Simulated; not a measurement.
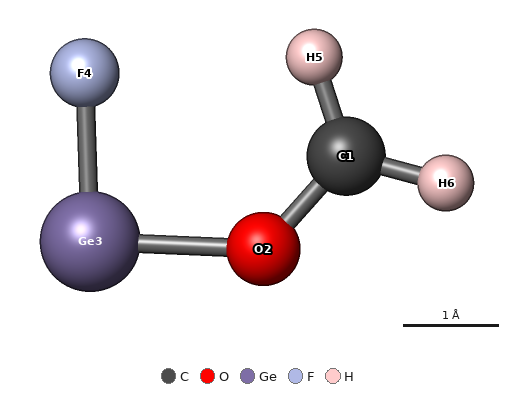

**Figure 1.** The structure (ball-and-stick view, seen on its broad side; atoms are numbered from 1 in the order of the input). Sticks mark near contacts.

Single-point calculation of CH₂FGeO

- system: CH₂FGeO, multiplicity 2
- method: HF/def2-SVP, UHF

The geometry was optimised with r2SCAN/def2-SVP.

The input:
```yaml
crystal:
  periodic: [false, false, false]
  atoms:
    - {symbol: C, position_ang: [-0.652692, 0.313016, 0.158455]}
    - {symbol: O, position_ang: [0.241061, 0.510193, -0.784248]}
    - {symbol: Ge, position_ang: [1.562171, -0.614263, -1.400539]}
    - {symbol: F, position_ang: [1.144982, -1.931555, -0.289139]}
    - {symbol: H, position_ang: [-0.676418, -0.638898, 0.701149]}
    - {symbol: H, position_ang: [-1.349604, 1.132207, 0.362223]}
basis:
  gaussian:
    orbitals: def2-SVP
magnetization:
  spin_polarized: true
  initial_magnetization: 1
hamiltonian:
  xc: hf
```

Launched with:
```bash
dft run input.yaml --threads 1 --pin off --max-ram 3480MiB --events-out events.jsonl --progress --plain --runs-dir runs
```

Log:
```
Functional definition: HF
  name "HF"
  exchange = exact_x
  correlation = 0
823 factors; integrals over basis functions are off by at most 1.2e-3 eV
mean field evaluation 1: about -62263.8301 eV, gradient 2.6e1 eV
mean field evaluation 2: about -62263.8721 eV, gradient 2.6e1 eV
mean field evaluation 4: about -62266.8130 eV, gradient 2.4e0 eV
mean field evaluation 8: about -62266.8910 eV, gradient 2.5e-1 eV
mean field evaluation 16: about -62265.4263 eV, gradient 5.9e0 eV
mean field evaluation 32: about -62254.4251 eV, gradient 1.3e1 eV
mean field -62266.89221765 eV, -2288.2660829833 hartree, gradient 2.8e-5 eV, S^2 0.762619; 0 other end points of the search recorded, 0 dependent functions left out
reference -62266.89221765 eV, -2288.2660829833 hartree; 29, 28 occupied and 55, 56 virtual orbitals, 823 factors
Total energy: -62266.89221765 eV, -2288.2660829833 hartree
```

Results in brief:

- outcome: converged
- total energy: −2288.266083 hartree
- basis functions: 84
- ⟨S²⟩: 0.763
- SCF solution under orbital rotations: stable
- hardware: 1 thread of Arm Neoverse V1, 24 GiB of memory available, shared host
- wall time: 3.6 s
- peak memory: 0.19 GiB
